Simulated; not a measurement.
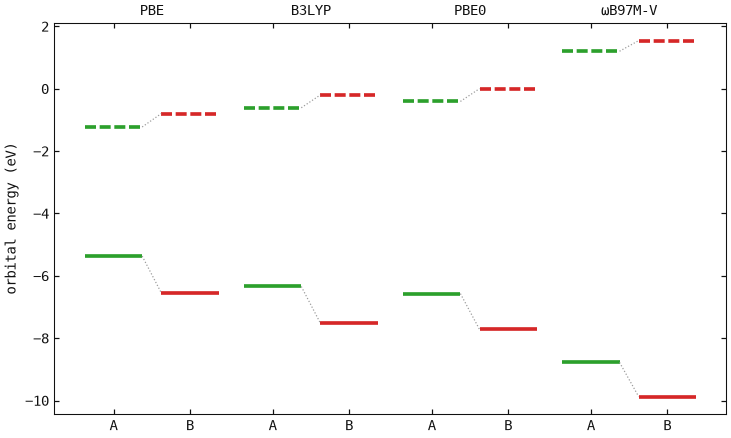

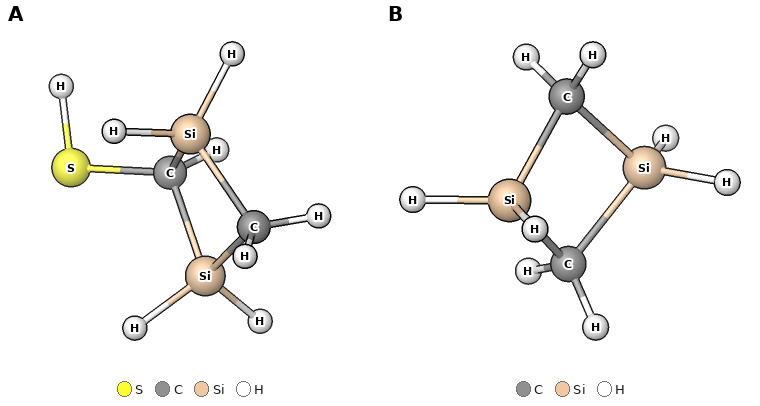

One change: A, C₂H₈SSi₂ (SMILES SC1[SiH2]C[SiH2]1), becomes B, C₂H₈Si₂ (SMILES C1[SiH2]C[SiH2]1). SH on C is replaced by H. HOMO (solid) and LUMO (dashed) computed in def2-TZVPP at PBE0-D4/def2-TZVP geometries, both minima by their frequencies, gas phase. Empty levels above zero depend strongly on the basis.

What does the change do to HOMO and LUMO?

PBE: the HOMO falls by 1.18 eV, the LUMO rises by 0.43 eV, and the separation goes from 4.14 to 5.75 eV. B3LYP: the HOMO falls by 1.18 eV, the LUMO rises by 0.41 eV, and the separation goes from 5.73 to 7.32 eV. PBE0: the HOMO falls by 1.15 eV, the LUMO rises by 0.41 eV, and the separation goes from 6.16 to 7.72 eV. ωB97M-V: the HOMO falls by 1.09 eV, the LUMO rises by 0.34 eV, and the separation goes from 9.98 to 11.42 eV.

Do the functionals agree on the effect?

They agree on the direction for both levels; the HOMO shift lies between −1.18 and −1.09 eV and the LUMO shift between 0.34 and 0.43 eV, while the separations themselves differ by up to 5.8 eV between functionals.

Caveats: one conformer of each flexible molecule.
